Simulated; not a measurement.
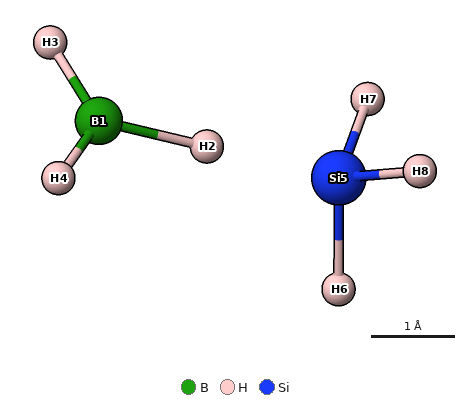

*The input geometry (ball-and-stick view, seen at a tilt; atoms are numbered from 1 in the order of the input).*

## BSiH₆: geometry relaxation

BSiH₆, multiplicity 2, computed with UKS PBE-D4/def2-SVP.

The input holds or restrains some coordinates. It belongs to a series of runs on one base structure; here: pulled along the bonds that form and break, towards end A. Figures and captions count atoms from 1; the log counts them from 0 in places.

The input:
```yaml
crystal:
  periodic: [false, false, false]
  atoms:
    - { symbol: B, position_ang: [0.0, 0.0, 0.0] }
    - { symbol: H, position_ang: [0.0, 0.0, 1.44] }
    - { symbol: H, position_ang: [1.0305, 0.0, -0.595] }
    - { symbol: H, position_ang: [-1.0305, 0.0, -0.595] }
    - { symbol: Si, position_ang: [0.0, 0.0, 3.2] }
    - { symbol: H, position_ang: [-0.7436, -1.1581, 3.6874] }
    - { symbol: H, position_ang: [1.3747, -0.0649, 3.6874] }
    - { symbol: H, position_ang: [-0.6311, 1.223, 3.6874] }
magnetization:
  spin_polarized: true
  initial_magnetization: 1
basis:
  gaussian: { orbitals: def2-SVP }
hamiltonian:
  xc: pbe
  dispersion: d4
relax:
  f_tol: 0.15
  max_steps: 25
  restrain:
    - { distance: [1, 4], at: 2.66, k: 30.0 }
    - { distance: [0, 1], at: 1.19, k: 30.0 }
output:
  orbitals: {}
```

Hardware: 1 thread of Intel Xeon (Granite Rapids), 32 GiB of memory available, shared host.

Launched with:
```bash
dft run input.yaml --threads 1 --pin off --max-ram 2048MiB --backend cpu --events-out ev --progress --plain --runs-dir out
```

What the program printed:
```
The last accepted step is kept in [file] (removed where the run ends without a failure and the disk answers)
Engine: dft, x86_64-unknown-linux-gnu
Functional definition: PBE
  parameter kappa = 0.804
  parameter beta = 0.06672455060314922
  exchange = pbe_x(kappa = kappa, mu = beta*pi^2/3)
  correlation = pbe_c(beta = beta)
698 factors; their error is unknown
mean field evaluation 1: about -8637.4527 eV, gradient 1.2e1 eV
mean field evaluation 2: about -8638.2477 eV, gradient 8.3e0 eV
mean field evaluation 4: about -8638.8050 eV, gradient 1.9e0 eV
mean field evaluation 8: about -8638.8409 eV, gradient 9.0e-2 eV
mean field evaluation 16: about -8638.7443 eV, gradient 2.2e0 eV
mean field evaluation 32: about -8638.8030 eV, gradient 2.5e-1 eV
mean field -8638.80663660 eV, -317.4702883016 hartree, gradient 8.8e-6 eV, S^2 0.754225; 3 other end points of the search recorded, 0 dependent functions left out
the calculation of the forces begins
reference -8638.80667231 eV, -317.4702896140 hartree; 13, 12 occupied and 49, 50 virtual orbitals, 698 factors
relax step   1: F+E_penalty+E_count = -8638.89769641 eV  Δ(F+E_penalty+E_count) = +0.000e0 eV  max|allowed force component| = 1.192e0 eV/Å  E_restraint = 13.08750000 eV  max|allowed force component, restraints' pulls added| = 3.569e1 eV/Å  Δτ_max = 0.0000 Å  (111 SCF iters, accepted)
  distance H 1 - Si 4 = 1.7600 Å
  distance B 0 - H 1 = 1.4400 Å
these checks for a lower state are left out or cut short: starts, cluster_reference, orbital_swaps, neighbouring_geometries, increment
698 factors; their error is unknown
mean field -8639.03969447 eV, -317.4788530204 hartree, gradient 7.5e-6 eV, S^2 0.753216; 1 other end points of the search recorded, 0 dependent functions left out
the calculation of the forces begins
reference -8639.03973023 eV, -317.4788543346 hartree; 13, 12 occupied and 49, 50 virtual orbitals, 698 factors
relax step   2: F+E_penalty+E_count = -8639.13232957 eV  Δ(F+E_penalty+E_count) = -2.346e-1 eV  max|allowed force component| = 1.191e0 eV/Å  E_restraint = 4.40454670 eV  max|allowed force component, restraints' pulls added| = 1.830e1 eV/Å  Δτ_max = 0.1949 Å  (47 SCF iters, accepted)
  distance H 1 - Si 4 = 2.1213 Å
  distance B 0 - H 1 = 1.2490 Å
these checks for a lower state are left out or cut short: starts, cluster_reference, orbital_swaps, neighbouring_geometries, increment
698 factors; their error is unknown
mean field evaluation 64: about -8639.0224 eV, gradient 1.2e-4 eV
mean field -8639.02235477 eV, -317.4782157982 hartree, gradient 1.7e-5 eV, S^2 0.754202; 0 other end points of the search recorded, 0 dependent functions left out
the calculation of the forces begins
reference -8639.02239133 eV, -317.4782171415 hartree; 13, 12 occupied and 49, 50 virtual orbitals, 698 factors
relax step   3: F+E_penalty+E_count = -8639.10997857 eV  Δ(F+E_penalty+E_count) = +2.235e-2 eV  max|allowed force component| = 2.217e0 eV/Å  E_restraint = 0.51817210 eV  max|allowed force component, restraints' pulls added| = 5.032e0 eV/Å  Δτ_max = 0.1979 Å  (30 SCF iters, accepted)
  distance H 1 - Si 4 = 2.4824 Å
  distance B 0 - H 1 = 1.1351 Å
these checks for a lower state are left out or cut short: starts, cluster_reference, orbital_swaps, neighbouring_geometries, increment
698 factors; their error is unknown
mean field -8639.06086995 eV, -317.4796312048 hartree, gradient 1.2e-5 eV, S^2 0.754581; 0 other end points of the search recorded, 0 dependent functions left out
the calculation of the forces begins
reference -8639.06090765 eV, -317.4796325904 hartree; 13, 12 occupied and 49, 50 virtual orbitals, 698 factors
relax step   4: F+E_penalty+E_count = -8639.14259035 eV  Δ(F+E_penalty+E_count) = -3.261e-2 eV  max|allowed force component| = 2.009e0 eV/Å  E_restraint = 0.04236720 eV  max|allowed force component, restraints' pulls added| = 2.358e0 eV/Å  Δτ_max = 0.1925 Å  (28 SCF iters, accepted)
  distance H 1 - Si 4 = 2.6688 Å
  distance B 0 - H 1 = 1.2424 Å
these checks for a lower state are left out or cut short: starts, cluster_reference, orbital_swaps, neighbouring_geometries, increment
698 factors; their error is unknown
mean field -8639.26792901 eV, -317.4872404849 hartree, gradient 1.3e-5 eV, S^2 0.753177; 0 other end points of the search recorded, 0 dependent functions left out
the calculation of the forces begins
reference -8639.26796670 eV, -317.4872418700 hartree; 13, 12 occupied and 49, 50 virtual orbitals, 698 factors
relax step   5: F+E_penalty+E_count = -8639.34875731 eV  Δ(F+E_penalty+E_count) = -2.062e-1 eV  max|allowed force component| = 1.275e0 eV/Å  E_restraint = 0.02327922 eV  max|allowed force component, restraints' pulls added| = 1.478e0 eV/Å  Δτ_max = 0.1208 Å  (27 SCF iters, accepted)
  distance H 1 - Si 4 = 2.6641 Å
  distance B 0 - H 1 = 1.2292 Å
these checks for a lower state are left out or cut short: starts, cluster_reference, orbital_swaps, neighbouring_geometries, increment
698 factors; their error is unknown
mean field -8639.30946423 eV, -317.4887668761 hartree, gradient 6.0e-6 eV, S^2 0.752135; 0 other end points of the search recorded, 0 dependent functions left out
the calculation of the forces begins
reference -8639.30950250 eV, -317.4887682825 hartree; 13, 12 occupied and 49, 50 virtual orbitals, 698 factors
relax step   6: F+E_penalty+E_count = -8639.38943624 eV  Δ(F+E_penalty+E_count) = -4.068e-2 eV  max|allowed force component| = 1.041e0 eV/Å  E_restraint = 0.00661729 eV  max|allowed force component, restraints' pulls added| = 8.713e-1 eV/Å  Δτ_max = 0.2000 Å  (27 SCF iters, accepted)
  distance H 1 - Si 4 = 2.6657 Å
  distance B 0 - H 1 = 1.2102 Å
these checks for a lower state are left out or cut short: starts, cluster_reference, orbital_swaps, neighbouring_geometries, increment
698 factors; their error is unknown
mean field -8639.38765975 eV, -317.4916405087 hartree, gradient 7.2e-6 eV, S^2 0.752393; 0 other end points of the search recorded, 0 dependent functions left out
the calculation of the forces begins
reference -8639.38769769 eV, -317.4916419029 hartree; 13, 12 occupied and 49, 50 virtual orbitals, 698 factors
relax step   7: F+E_penalty+E_count = -8639.46797888 eV  Δ(F+E_penalty+E_count) = -7.854e-2 eV  max|allowed force component| = 4.407e-1 eV/Å  E_restraint = 0.00358192 eV  max|allowed force component, restraints' pulls added| = 8.792e-2 eV/Å  Δτ_max = 0.1035 Å  (27 SCF iters, accepted)
  distance H 1 - Si 4 = 2.6641 Å
  distance B 0 - H 1 = 1.2049 Å
698 factors; their error is unknown
mean field evaluation 96: about -8639.3877 eV, gradient 7.5e-6 eV
```

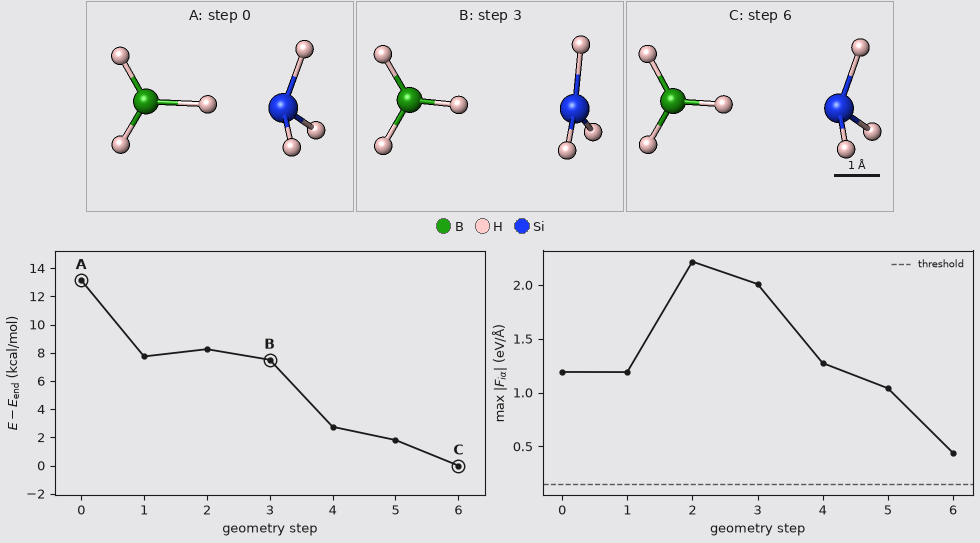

*Frames of the restrained relaxation (ball-and-stick view, seen at a tilt) above the curves, on which the letters mark them (the first geometry is step 0 here and step 1 in the log).*

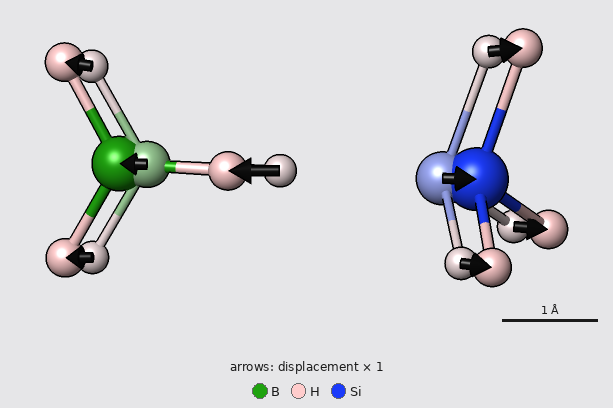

*Start (faint) and end (solid) with the displacements as black arrows, at true length (ball-and-stick view, seen at a tilt). The two geometries are laid on each other by the best rigid fit.*

H2 moves most after the best rigid fit: 0.55 Å. Largest moves by element: H 0.55 Å, Si 0.36 Å, B 0.30 Å. Distances before and after: B1–H2 1.440 → 1.205 Å, Si5–H6 1.460 → 1.506 Å, B1–H3 1.190 → 1.214 Å. Over 6 geometry steps the energy falls by 13.2 kcal/mol. The largest force component goes from 1.2 to 0.44 eV/Å. (Atoms are counted from 1 in the order of the input.)

```
mean field -8639.38765975 eV, -317.4916405087 hartree, gradient 7.5e-6 eV, S^2 0.752393; 1 other end points of the search recorded, 0 dependent functions left out
the calculation of the forces begins
reference -8639.38769769 eV, -317.4916419029 hartree; 13, 12 occupied and 49, 50 virtual orbitals, 698 factors
Total energy: -8639.46801681 eV, -317.4945935762 hartree
Atom 0 at    -0.001509     0.013323    -0.296721 Å, force     0.000406     0.003263    -0.440686 eV/Å
Atom 1 at    -0.001735     0.116849     0.903716 Å, force    -0.000718     0.046101     0.302416 eV/Å
Atom 2 at     1.053297    -0.037041    -0.896474 Å, force    -0.006396    -0.016519    -0.005620 eV/Å
Atom 3 at    -1.055705    -0.037484    -0.897456 Å, force     0.005534    -0.016693    -0.005316 eV/Å
Atom 4 at     0.003982    -0.017827     3.564427 Å, force     0.001466    -0.024036     0.211456 eV/Å
Atom 5 at    -0.771074    -1.213064     4.052449 Å, force    -0.011488    -0.018895    -0.017451 eV/Å
Atom 6 at     1.425936    -0.079402     4.054790 Å, force     0.026033    -0.001896    -0.018719 eV/Å
Atom 7 at    -0.653192     1.254646     4.027468 Å, force    -0.014837     0.028675    -0.026080 eV/Å
Dipole moment:    -0.000052     0.002217    -0.079415 e Å
```

Trajectory as extended XYZ (Å, eV, eV/Å), 7 frames, from step=1 to step=7:
```
8
Properties=species:S:1:pos:R:3:forces:R:3 step=1 energy=-8638.89770
B     0.0000    0.0000    0.0000   -0.0012  -0.7750   0.6071
H     0.0000    0.0000    1.4400    0.0001  -0.2118  -1.1921
H     1.0305    0.0000   -0.5950    0.6671   0.3449  -0.0993
H    -1.0305    0.0000   -0.5950   -0.6679   0.3444  -0.0990
Si    0.0000    0.0000    3.2000    0.0141   0.3378   0.0673
H    -0.7436   -1.1581    3.6874   -0.4596  -0.7234   0.1498
H     1.3747   -0.0649    3.6874    0.8377  -0.0532   0.2343
H    -0.6311    1.2230    3.6874   -0.3902   0.7363   0.3320
8
Properties=species:S:1:pos:R:3:forces:R:3 step=2 energy=-8639.13233
B     0.0000   -0.0103   -0.0039   -0.0016   0.0854   0.1391
H     0.0000   -0.0030    1.2451    0.0002  -0.0778  -0.3651
H     1.0377    0.0046   -0.5957    0.4375  -0.0182  -0.2040
H    -1.0377    0.0046   -0.5957   -0.4382  -0.0181  -0.2039
Si    0.0001    0.0033    3.3665    0.0074  -0.0481  -0.6122
H    -0.7550   -1.1758    3.6972   -0.6273  -0.9705   0.3924
H     1.3961   -0.0660    3.6985    1.1910  -0.0535   0.4172
H    -0.6412    1.2425    3.7001   -0.5690   1.1008   0.4366
8
Properties=species:S:1:pos:R:3:forces:R:3 step=3 energy=-8639.10998
B    -0.0001    0.0190   -0.0530    0.0001  -0.2164  -1.7354
H    -0.0001   -0.0043    1.0819    0.0001   0.0585   2.2174
H     1.0498   -0.0070   -0.6155    0.3988   0.0812  -0.4054
H    -1.0499   -0.0069   -0.6155   -0.4001   0.0811  -0.4058
Si    0.0003   -0.0010    3.5643   -0.0009   0.0289  -0.2948
H    -0.7779   -1.2115    3.7176   -0.4708  -0.7320   0.2110
H     1.4383   -0.0680    3.7170    0.8556  -0.0409   0.2105
H    -0.6605    1.2797    3.7156   -0.3829   0.7396   0.2025
8
Properties=species:S:1:pos:R:3:forces:R:3 step=4 energy=-8639.14259
B    -0.0004   -0.1270   -0.1784   -0.0001   2.0095   0.2113
H    -0.0004    0.1484    1.0331    0.0000  -0.6959  -0.3185
H     1.0639    0.0097   -0.7648   -0.1215  -0.6568  -0.0202
H    -1.0646    0.0096   -0.7649    0.1209  -0.6566  -0.0204
Si    0.0008   -0.0109    3.6972   -0.0007   0.0243  -0.2513
H    -0.8015   -1.2576    3.8278   -0.0237  -0.0435   0.1326
H     1.4815   -0.0794    3.8323    0.0426  -0.0084   0.1346
H    -0.6793    1.3071    3.8299   -0.0175   0.0274   0.1321
8
Properties=species:S:1:pos:R:3:forces:R:3 step=5 energy=-8639.34876
B    -0.0006   -0.0770   -0.2437    0.0007   1.2746   0.0110
H    -0.0008    0.1361    0.9669   -0.0003  -0.4211  -0.1493
H     1.0601   -0.0079   -0.8384   -0.0639  -0.4241  -0.0112
H    -1.0608   -0.0079   -0.8392    0.0627  -0.4240  -0.0113
Si    0.0011   -0.0109    3.6269    0.0012   0.0076  -0.4621
H    -0.7844   -1.2329    3.9439   -0.0967  -0.1506   0.2096
H     1.4510   -0.0793    3.9492    0.1743  -0.0099   0.2096
H    -0.6657    1.2797    3.9465   -0.0780   0.1474   0.2037
8
Properties=species:S:1:pos:R:3:forces:R:3 step=6 energy=-8639.38944
B    -0.0016   -0.0154   -0.3474    0.0011   0.4129  -0.3764
H    -0.0029    0.1436    0.8523   -0.0008  -0.0973   0.2213
H     1.0558   -0.0342   -0.9461   -0.0272  -0.1523   0.0160
H    -1.0573   -0.0345   -0.9488    0.0257  -0.1525   0.0157
Si    0.0038   -0.0170    3.5132    0.0063  -0.0085   1.0412
H    -0.7481   -1.1793    4.1302   -0.0467  -0.0757  -0.3017
H     1.3836   -0.0789    4.1375    0.0854  -0.0076  -0.3064
H    -0.6334    1.2158    4.1213   -0.0438   0.0810  -0.3097
8
Properties=species:S:1:pos:R:3:forces:R:3 step=7 energy=-8639.46798
B    -0.0015    0.0133   -0.2967    0.0004   0.0033  -0.4407
H    -0.0017    0.1168    0.9037   -0.0007   0.0461   0.3024
H     1.0533   -0.0370   -0.8965   -0.0064  -0.0165  -0.0056
H    -1.0557   -0.0375   -0.8975    0.0055  -0.0167  -0.0053
Si    0.0040   -0.0178    3.5644    0.0015  -0.0240   0.2115
H    -0.7711   -1.2131    4.0524   -0.0115  -0.0189  -0.0175
H     1.4259   -0.0794    4.0548    0.0260  -0.0019  -0.0187
H    -0.6532    1.2546    4.0275   -0.0148   0.0287  -0.0261
```

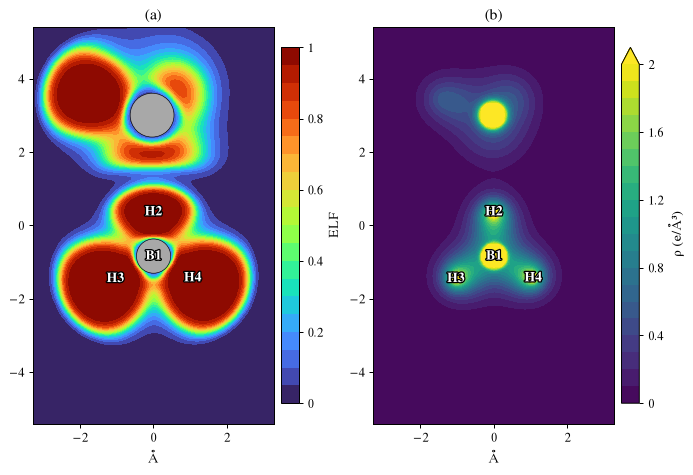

*(a) electron localisation function; (b) total electron density on the plane of atoms H2, B1 and H3. Grey discs, where drawn, cover atomic cores.*

The section cuts through B and H sites. B–H (1.20 Å): ρ is about 1.2 e/Å³ halfway; the ELF climbs to about 1 towards the hydrogen, as it does in any bond to H (a covalent bond by its length).

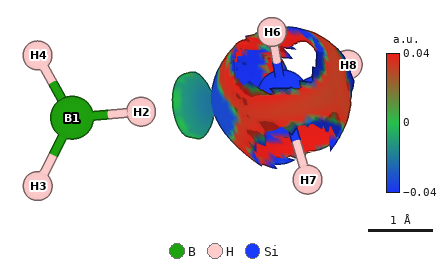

*Non-covalent interaction (NCI) plot: the surface where the reduced density gradient is 0.6, for densities under 0.05 a.u., coloured by sign(λ₂)ρ; seen at a tilt.*

Results in brief:

| quantity | value |
| --- | --- |
| outcome | converged under the restraints of the input |
| total energy | −8639.4680 eV |
| mean-field energy | −8639.3877 eV |
| ⟨S²⟩ | 0.752 |
| largest force (length of the vector) at the end, held atoms and coordinates included | 0.441 eV/Å |
| wall time | 13 s |
| peak memory | 0.14 GiB |
